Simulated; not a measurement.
# Layer-resolved density of states of Fe(100)-p(2x2)-C, hollow site

The density of states of Fe(100)-p(2x2)-C, hollow site, projected onto the atoms of each layer (PBE-D3(BJ), 10 × 10 k-points in the plane). Symbols along the top name the layers, the dashed line is the Fermi level. The brightest or darkest 1 % of values share one colour.

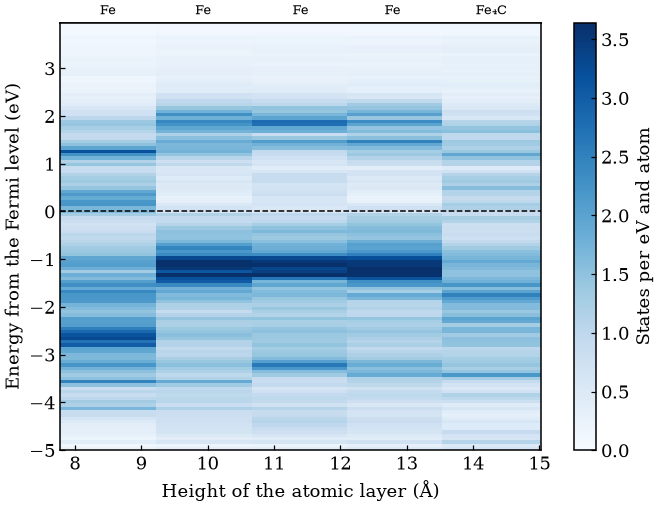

Within 1 eV of the Fermi level the Fe layer at 8.5 Å has the most states, 1.35 per eV and atom, and several layers, among them the Fe₄C one at 14.3 Å, the fewest, 1.10.

Unless a measurement is named, the values are calculated.

The run (SCF and DOS, PBE-D3(BJ), spin-polarised, Fe20C, 21 atoms, k-mesh 10×10×1, cutoff 420 eV) took 17 min on 4 threads of Arm Neoverse V1, shared host.
